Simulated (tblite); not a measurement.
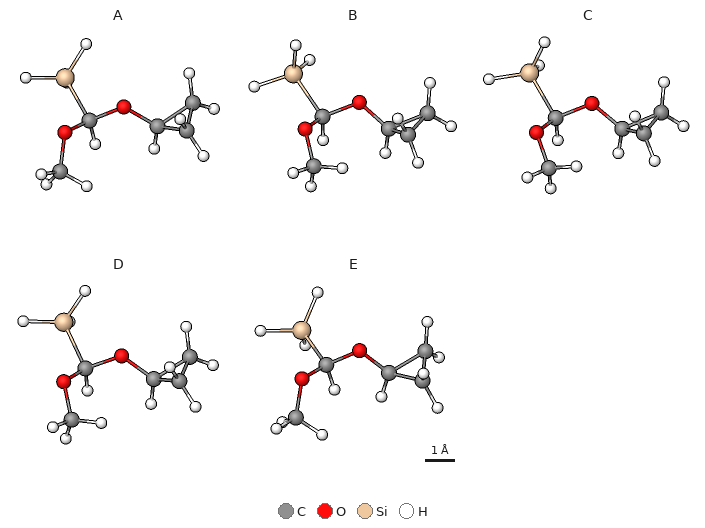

5 geometries from one relaxation of C₅H₁₂O₂Si, in shuffled order. Style: ball-and-stick. Shown from a free direction.

Computed with tblite, GFN2-xTB geometry optimisation, gas phase. 

Order the frames from highest to lowest energy.

Answer. E, A, D, C, B. They are steps 0, 32, 48, 76, 145, at +0.973 eV, +0.252 eV, +0.133 eV, +0.026 eV relative to the last. After 145 geometry steps the energy has fallen by 0.973 eV. The atom that moves furthest after the best rigid fit is an H atom (1.33 Å). By element the largest moves are H 1.33 Å, O 0.93 Å, C 0.68 Å, Si 0.40 Å. Some distances before and after: C–Si 1.857 → 1.914 Å, C–H 1.130 → 1.080 Å, C–O 1.365 → 1.399 Å, H–Si 1.489 → 1.464 Å. Bond angles that change, for instance: C–O–C 107.9° → 117.4°, Si–C–O 113.6° → 104.5°, C–Si–H 115.1° → 107.6°. Groups turn about C–Si by about 50°, C–O by about 40°, C–O by about 40°.

Timing: the GFN2-xTB geometry optimisation behind this (20 atoms in its input) needed 1.1 s on one thread of Arm Neoverse V1, with a peak memory of 0.18 GiB. The host was shared with other jobs.
